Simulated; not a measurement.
Single-point calculation, with input and output: FeCo4 (part 1 of 2)

- system: FeCo4 (P6₃/mmc, 10 atoms in the cell)
- method: DFT PBE, scalar-relativistic, plane waves, PAW, spin-polarised

The structure was made by a generator, so it may or may not be a known phase. Figures and captions count atoms from 1; the log counts them from 0 in places.

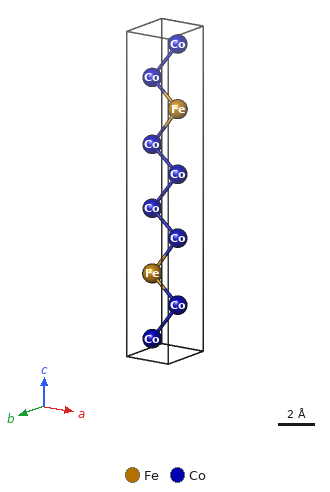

**Figure 1.** The structure as given in the input (ball-and-stick view of the cell of the calculation, seen at an oblique angle). An atom can appear more than once, as a periodic image. Near neighbours in the periodic cell (some may lie outside the picture): Fe has 6 Co at 2.56 Å and 6 Fe at 2.50 Å; Co has 12 Co at 2.47 to 2.50 Å; Co has 9 Co at 2.47 to 2.50 Å and 3 Fe at 2.56 Å.

Input:
```yaml
crystal:
  lattice:
    - [2.4953341453, 2.89e-08, 0.0]
    - [-1.2476670977, 2.1610227463, 0.0]
    - [0.0, 0.0, 20.5172418]
  atoms:
    - { symbol: Fe, position: [0.3333333333, 0.6666666667, 0.25], spin: 2.73 }
    - { symbol: Fe, position: [0.6666666667, 0.3333333333, 0.75], spin: 2.73 }
    - { symbol: Co, position: [0.3333333333, 0.6666666667, 0.049526], spin: 1.85 }
    - { symbol: Co, position: [0.3333333333, 0.6666666667, 0.450474], spin: 1.85 }
    - { symbol: Co, position: [0.3333333333, 0.6666666667, 0.647023], spin: 1.88 }
    - { symbol: Co, position: [0.3333333333, 0.6666666667, 0.852977], spin: 1.88 }
    - { symbol: Co, position: [0.6666666667, 0.3333333333, 0.147023], spin: 1.88 }
    - { symbol: Co, position: [0.6666666667, 0.3333333333, 0.352977], spin: 1.88 }
    - { symbol: Co, position: [0.6666666667, 0.3333333333, 0.549526], spin: 1.85 }
    - { symbol: Co, position: [0.6666666667, 0.3333333333, 0.950474], spin: 1.85 }
basis:
  ecutwfc: 420
kpoints:
  mp_grid: { grid: [12, 12, 1] }
hamiltonian:
  xc: pbe
scf:
  occupations: { method: gaussian, width: 0.2 }
  lower_state_search: "off"
output:
  forces: true
  stress: true
  eigenvalues: true
  populations: true
magnetization:
  spin_polarized: true
```

Hardware: 4 threads of Intel Xeon @ 2.90GHz (Ice Lake), 192 GiB of memory available, shared host.

Launch command:
```bash
dft run input.yaml --threads 4 --pin off --max-ram 8192MiB --backend cpu --events-out ev --progress --plain --runs-dir out
```

Log:
```
Engine: dft, x86_64-unknown-linux-gnu
Pseudopotentials: kind: paw
Pseudopotential: Fe, paw, valence charge 16, recommended cutoff 420 eV (normal), Fe.paw
Pseudopotential: Co, paw, valence charge 17, recommended cutoff 420 eV (normal), Co.paw
Functional definition: PBE
  parameter kappa = 0.804
  parameter beta = 0.06672455060314922
  exchange = pbe_x(kappa = kappa, mu = beta*pi^2/3)
  correlation = pbe_c(beta = beta)
Crystal: 10 atoms, lattice volume = 110.639 Å³
Basis set: ecut = 420 eV, 2115 PW (Γ), exchange–correlation on 36×36×288 points (8 copies of the dense FFT grid, shifted against one another)
Bands: 114, of which v1, the nominal top of the filled ones, is band 84 counted from 1 (83 counted from 0)
Symmetry: 24 space group operations
Space group: P63/mmc (ITA 194), of the structure as read, at distance tolerance 4.8e-5 Å
Magnetic group: BNS 194.263 (UNI 1493), of the structure as read, at distance tolerance 4.8e-5 Å
k-points: 19 of 144
Non-local potential: Fe, projectors of the file, l = 0: 3, l = 1: 2, l = 2: 3, l = 3: 1
Non-local potential: Co, projectors of the file, l = 0: 3, l = 1: 2, l = 2: 3, l = 3: 1
PAW form: soft (Blöchl's): semilocal exchange-correlation on the pseudo side does not see the compensation charge
PAW one-centre angular grid: Fe, 590 points (default); XC on 64 Gauss nodes
PAW one-centre angular grid: Co, 590 points (default); XC on 64 Gauss nodes
Initial density: superposition of atomic densities (chi_scale 0.1, normalization cell)
Starting moments: Σ|m| = 20.38 μB on 10 of 10 sites
Initial wavefunctions: pseudopotential atomic-orbital guess
Functional: x = pbe(κ = 0.804, μ = 0.2195149727645171), c = pbe(β = 0.06672455060314922)
iter 1 solved again at ethr=1.35e-3 eV; its pass at ethr=3.10e-3 eV (dr2=2.27e0 eV) is discarded
SCF iter   1: F=—  HF=-49969.171192 eV  |F-HF|=—  |Δ(HF+E_count)|=         —  Δρ=3.95e-2 (↑2.95e-2 ↓3.95e-2)  dr2=2.28e0  dr2_m=5.60e-1  M=17.727 μB ∫|m|=18.051 μB  β_m=0.30  ethr=1.35e-3  ⟨swp⟩=1.9  Hψ=18546  notcnv=0
preconditioner: auto → Kerker (q_TF=auto, 2.925 Å⁻¹)  [metal: Δε(μ)=0.007 eV  Ē_g=8.928 eV  σ=0.200 eV  W_gap=0.02  n_scr=36 (ndim 8)  ℏωp=33.1 eV  f_vac=0.000  D(μ)=11.21/eV (n_scr^D=152)]
spin=Collinear: Kerker preconditioning applied to the charge; magnetization (m = ρ↑ − ρ↓) channel mixes plain (no charge-response kernel on spin).
SCF iter   2: F=—  HF=-49969.429246 eV  |F-HF|=—  |Δ(HF+E_count)|=   2.58e-1  Δρ=3.51e-2 (↑1.32e-2 ↓3.51e-2)  dr2=1.44e0  dr2_m=4.18e-1  M=17.809 μB ∫|m|=18.351 μB  β_m=0.30  ethr=1.35e-3  ⟨swp⟩=2.0  Hψ=5572  notcnv=0  defer=5
SCF iter   3: F=—  HF=-49969.644383 eV  |F-HF|=—  |Δ(HF+E_count)|=   2.15e-1  Δρ=2.38e-2 (↑2.27e-2 ↓2.38e-2)  dr2=2.33e0  dr2_m=1.76e-1  M=17.525 μB ∫|m|=18.243 μB  β_m=0.30  ethr=8.55e-4  ⟨swp⟩=2.0  Hψ=5446  notcnv=0  defer=254
SCF iter   4: F=—  HF=-49969.678357 eV  |F-HF|=—  |Δ(HF+E_count)|=   3.40e-2  Δρ=1.32e-2 (↑1.15e-2 ↓1.32e-2)  dr2=8.52e-2  dr2_m=1.39e-1  M=17.625 μB ∫|m|=18.495 μB  β_m=0.30  ethr=8.55e-4  ⟨swp⟩=2.0  Hψ=4721  notcnv=0  defer=270
SCF iter   5: F=—  HF=-49969.755573 eV  |F-HF|=—  |Δ(HF+E_count)|=   7.72e-2  Δρ=1.07e-2 (↑9.77e-3 ↓1.07e-2)  dr2=8.11e-2  dr2_m=8.89e-2  M=17.583 μB ∫|m|=18.581 μB  β_m=0.30  ethr=5.07e-5  ⟨swp⟩=1.8  Hψ=4950  notcnv=0  defer=273
SCF iter   6: F=—  HF=-49969.826470 eV  |F-HF|=—  |Δ(HF+E_count)|=   7.09e-2  Δρ=9.90e-3 (↑9.90e-3 ↓5.09e-3)  dr2=2.43e-2  dr2_m=5.46e-2  M=17.566 μB ∫|m|=18.660 μB  β_m=0.30  ethr=4.83e-5  ⟨swp⟩=2.0  Hψ=6129  notcnv=0  defer=279
SCF iter   7: F=—  HF=-49969.841167 eV  |F-HF|=—  |Δ(HF+E_count)|=   1.47e-2  Δρ=7.25e-3 (↑7.25e-3 ↓5.38e-3)  dr2=5.54e-3  dr2_m=3.95e-2  M=17.567 μB ∫|m|=18.745 μB  β_m=0.30  ethr=1.44e-5  ⟨swp⟩=1.8  Hψ=5098  notcnv=0  defer=289
SCF iter   8: F=—  HF=-49969.852852 eV  |F-HF|=—  |Δ(HF+E_count)|=   1.17e-2  Δρ=5.78e-3 (↑4.65e-3 ↓5.78e-3)  dr2=1.26e-3  dr2_m=2.73e-2  M=17.567 μB ∫|m|=18.809 μB  β_m=0.30  ethr=3.30e-6  ⟨swp⟩=2.2  Hψ=5894  notcnv=0  defer=289
SCF iter   9: F=—  HF=-49969.864444 eV  |F-HF|=—  |Δ(HF+E_count)|=   1.16e-2  Δρ=5.11e-3 (↑3.77e-3 ↓5.11e-3)  dr2=2.49e-3  dr2_m=1.99e-2  M=17.573 μB ∫|m|=18.868 μB  β_m=0.30  ethr=7.52e-7  ⟨swp⟩=2.0  Hψ=5676  notcnv=0  defer=293
SCF iter  10: F=—  HF=-49969.870970 eV  |F-HF|=—  |Δ(HF+E_count)|=   6.53e-3  Δρ=3.91e-3 (↑3.53e-3 ↓3.91e-3)  dr2=1.07e-3  dr2_m=1.40e-2  M=17.577 μB ∫|m|=18.913 μB  β_m=1.00  ethr=7.52e-7  ⟨swp⟩=2.0  Hψ=5405  notcnv=0  defer=299
SCF iter  11: F=—  HF=-49969.875757 eV  |F-HF|=—  |Δ(HF+E_count)|=   4.79e-3  Δρ=1.34e-3 (↑1.13e-3 ↓1.34e-3)  dr2=2.08e-3  dr2_m=1.35e-3  M=17.560 μB ∫|m|=19.000 μB  β_m=1.00  ethr=6.36e-7  ⟨swp⟩=2.1  Hψ=7075  notcnv=0  defer=299
SCF iter  12: F=—  HF=-49969.877587 eV  |F-HF|=—  |Δ(HF+E_count)|=   1.83e-3  Δρ=1.03e-3 (↑7.87e-4 ↓1.03e-3)  dr2=4.50e-3  dr2_m=3.59e-4  M=17.569 μB ∫|m|=19.039 μB  β_m=0.30  ethr=6.36e-7  ⟨swp⟩=1.9  Hψ=5048  notcnv=0  defer=305
Mixer restart at iter 12: flushing history
spin-set hold released at iteration 12 (site moments contracting): the magnetisation degrees of freedom join the quasi-Newton model from the next iteration; the mixer history was flushed
SCF iter  13: F=—  HF=-49969.879505 eV  |F-HF|=—  |Δ(HF+E_count)|=   1.92e-3  Δρ=1.13e-3 (↑1.02e-3 ↓1.13e-3)  dr2=4.34e-3  dr2_m=2.23e-4  M=17.570 μB ∫|m|=19.043 μB  β_m=0.39  ethr=6.36e-7  ⟨swp⟩=2.0  Hψ=5178  notcnv=0  defer=305
SCF iter  14: F=—  HF=-49969.881266 eV  |F-HF|=—  |Δ(HF+E_count)|=   1.76e-3  Δρ=2.92e-3 (↑1.59e-3 ↓2.92e-3)  dr2=2.54e-2  dr2_m=1.44e-3  M=17.604 μB ∫|m|=19.085 μB  β_m=0.07  ethr=6.36e-7  ⟨swp⟩=2.0  Hψ=6943  notcnv=0  defer=307  recentre
SCF iter  15: F=—  HF=-49969.880256 eV  |F-HF|=—  |Δ(HF+E_count)|=   1.01e-3  Δρ=6.55e-4 (↑6.35e-4 ↓6.55e-4)  dr2=3.88e-4  dr2_m=3.28e-4  M=17.586 μB ∫|m|=19.065 μB  β_m=0.16  ethr=6.36e-7  ⟨swp⟩=2.1  Hψ=5834  notcnv=0  defer=333
SCF iter  16: F=—  HF=-49969.881488 eV  |F-HF|=—  |Δ(HF+E_count)|=   1.23e-3  Δρ=7.04e-4 (↑6.25e-4 ↓7.04e-4)  dr2=1.78e-4  dr2_m=4.21e-4  M=17.619 μB ∫|m|=19.111 μB  β_m=0.26  ethr=2.31e-7  ⟨swp⟩=2.0  Hψ=7071  notcnv=0  defer=349
SCF iter  17: F=—  HF=-49969.881539 eV  |F-HF|=—  |Δ(HF+E_count)|=   5.16e-5  Δρ=1.40e-4 (↑1.40e-4 ↓7.92e-5)  dr2=1.58e-5  dr2_m=8.72e-6  M=17.637 μB ∫|m|=19.137 μB  β_m=0.36  ethr=1.06e-7  ⟨swp⟩=2.0  Hψ=5371  notcnv=0  defer=349
SCF iter  18: F=—  HF=-49969.881502 eV  |F-HF|=—  |Δ(HF+E_count)|=   3.76e-5  Δρ=5.46e-5 (↑4.29e-5 ↓5.46e-5)  dr2=3.96e-6  dr2_m=1.78e-6  M=17.638 μB ∫|m|=19.138 μB  β_m=0.52  ethr=9.38e-9  ⟨swp⟩=2.1  Hψ=6341  notcnv=0  defer=379
SCF iter  19: F=—  HF=-49969.881503 eV  |F-HF|=—  |Δ(HF+E_count)|=   1.33e-6  Δρ=4.51e-5 (↑3.27e-5 ↓4.51e-5)  dr2=4.10e-6  dr2_m=8.39e-7  M=17.638 μB ∫|m|=19.138 μB  β_m=0.67  ethr=2.35e-9  ⟨swp⟩=1.4  Hψ=4743  notcnv=0  defer=379
SCF iter  20: F=—  HF=-49969.881503 eV  |F-HF|=—  |Δ(HF+E_count)|=   1.75e-7  Δρ=2.02e-5 (↑1.71e-5 ↓2.02e-5)  dr2=1.06e-6  dr2_m=1.20e-7  M=17.639 μB ∫|m|=19.139 μB  β_m=0.84  ethr=2.35e-9  ⟨swp⟩=2.3  Hψ=5369  notcnv=0  defer=379
SCF iter  21: F=—  HF=-49969.881503 eV  |F-HF|=—  |Δ(HF+E_count)|=   7.90e-8  Δρ=1.56e-5 (↑8.38e-6 ↓1.56e-5)  dr2=9.78e-7  dr2_m=2.94e-8  M=17.639 μB ∫|m|=19.139 μB  β_m=0.92  ethr=6.32e-10  ⟨swp⟩=1.5  Hψ=4262  notcnv=0  defer=379
SCF iter  22: F=-49969.881503 eV  HF=-49969.881503 eV  |F-HF|=5.19e-8  |Δ(HF+E_count)|=   3.25e-8  Δρ=3.58e-6 (↑1.71e-6 ↓3.58e-6)  dr2=5.31e-8  dr2_m=1.63e-9  M=17.639 μB ∫|m|=19.139 μB  ethr=5.95e-11  ⟨swp⟩=7.9  Hψ=18489  notcnv=0
SCF 1 converged in 22 iterations: F = -49969.881503 eV  dr2 = 5.31e-8
  greatest PAW one-centre occupation: 1.002 electrons in one spin orbital (limit 2), on the Fe atom at site 1 (counted from 0), in its partial waves of l = 1
```

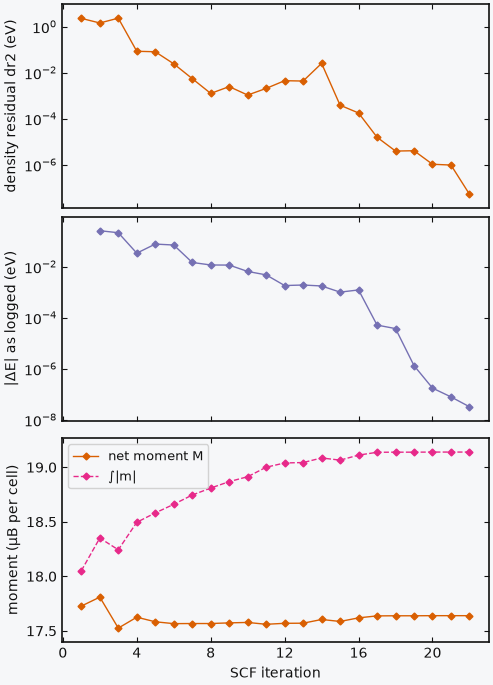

**Figure 2.** Convergence of the self-consistent field: density residual dr2, size of the energy change and magnetic moment against the SCF iteration. The residual falls unevenly and jumps up by a factor of two or more 2 times on the way down. The net moment goes from 17.7 to 17.6 μB per cell.

```
SCF converged after 22 iterations
Magnetization: 17.6391 μB (92.8195 up, 75.1805 down)
Absolute magnetization: 19.1439 μB (∫|ρ↑−ρ↓|, with the PAW one-centre terms)
Spin contamination: 0.3003 ħ² per cell (⟨S²⟩ above its minimum at these occupations)
Per-site moments (μB) at R_I (Å): [(2.3905680903232387, 1.0293253349337426), (2.39056809032324, 1.0293253349337426), (1.689567921726666, 1.0168808904680227), (1.6895679217266664, 1.0168808904680227), (1.6936679516354416, 1.0168808904680235), (1.693667951635438, 1.0168808904680235), (1.69366795163544, 1.0168808904680227), (1.6936679516354403, 1.0168808904680227), (1.689567921726667, 1.0168808904680235), (1.689567921726665, 1.0168808904680235)]
Free energy (F): -49969.881503 eV
Harris-Foulkes:  -49969.881503 eV  (|F-HF|=5.19e-8)
Internal energy: -49969.670837 eV  (E = F + TS)
E sigma→0 (E₀):  -49969.776170 eV
Entropy (-TS):   -0.210666 eV (-21.067 meV/atom)
Fermi energy:    18.440765 eV
--- Per-component energies (eV) ---
  E_band       = -2406.956568
  E_kinetic    = 4327.857885
  E_local      = -27155.661871  (includes V_loc(G=0)·N_el)
  E_nonlocal   = 4072.689829
  E_hartree    = 11399.902990
  E_xc         = -1506.765929
  E_vxc        = -1943.672884  (∫ρ·V_xc dr)
  E_paw        = -14855.181243  (= ΣΔE_a)
  E_vpaw       = -4507.964001  (= ΣTr[D̂ρ^β])
  E_aug_tail   = 0.002366  (compensation charges beyond the density's cutoff)
  E_ewald      = -26252.514864
  E_smearing   = -0.210666  (= −TS)
  E_closure    = -0.000000  (closes the sum)
  Σ components = -49969.881503   (vs F -49969.881503, Δ=0.00e0)
--- Forces (eV/Å), atoms counted from 1 ---
  atom   1  Fe     0.00000000     0.00000000     0.00000000
  atom   2  Fe    -0.00000000    -0.00000000     0.00000000
  atom   3  Co     0.00000000     0.00000000    -0.00815608
  atom   4  Co     0.00000000     0.00000000     0.00815608
  atom   5  Co     0.00000000     0.00000000     0.03457098
  atom   6  Co     0.00000000     0.00000000    -0.03457098
  atom   7  Co    -0.00000000    -0.00000000     0.03457098
  atom   8  Co    -0.00000000    -0.00000000    -0.03457098
  atom   9  Co    -0.00000000    -0.00000000    -0.00815608
  atom  10  Co    -0.00000000    -0.00000000     0.00815608
  max |Σ_I F_I| component: 6.94e-18 eV/Å
--- Stress (GPa, compression-positive) ---
       -0.272214       0.000000       0.000000
        0.000000      -0.272214       0.000000
        0.000000       0.000000      -0.448716
  P = ⅓ Tr σ = -0.3310 GPa (-3.310 kbar)
--- Band table (eV; the first three rows and the last of 38) ---
```

Timing: the PBE single point behind this (10 atoms in its input) took 18 s of wall time on 4 threads of Intel Xeon Platinum 8375C (Ice Lake). The machine was shared, and the program was a development build.
